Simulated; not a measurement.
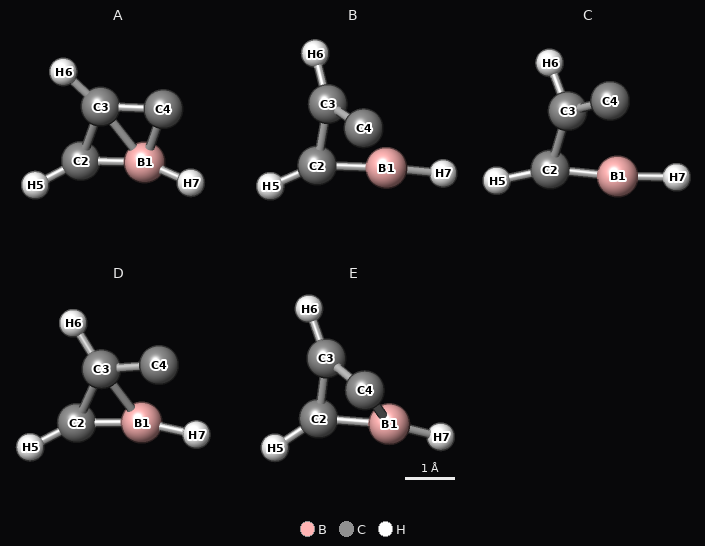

5 geometries from one relaxation of C₃H₃B, in shuffled order. A ball-and-stick model, seen at a tilt.

It is one of the separated reactants of a reaction.

These are results of RKS PBE-D4/def2-SVP, not measurements. (force threshold 0.03 eV/Å; at most 250 steps)

> Order the frames from highest to lowest energy.

A, D, C, B, E. They are steps 0, 3, 6, 9, 16, at +4.705 eV, +3.001 eV, +2.342 eV, +0.714 eV relative to the last. After 15 accepted moves (16 points after the start) the energy has fallen by 4.705 eV. Largest force component: 5.1 eV/Å at the start, 0.017 eV/Å at the end. The line search rejected the trial step at point 12 of the run. The largest move after the best rigid fit is that of C4, 1.02 Å. By element the largest moves are C 1.02 Å, H 0.83 Å, B 0.29 Å. Near-neighbour distances that change, for instance: C2–C4 2.449 → 1.962 Å, B1–C3 1.597 → 1.928 Å, C2–C3 1.589 → 1.435 Å, B1–C2 1.395 → 1.501 Å. Bond angles that change, for instance: C4–B1–H7 78.5° → 136.2°, C2–B1–C4 115.1° → 79.5°, C2–C3–C4 112.7° → 87.9°. Groups turn about B1–C4 by about 55°, C3–C4 by about 40°, C2–C3 by about 35°. Cost: 26 s on 2 threads of Intel Xeon Platinum 8175M @ 2.50GHz, with other jobs on the host.
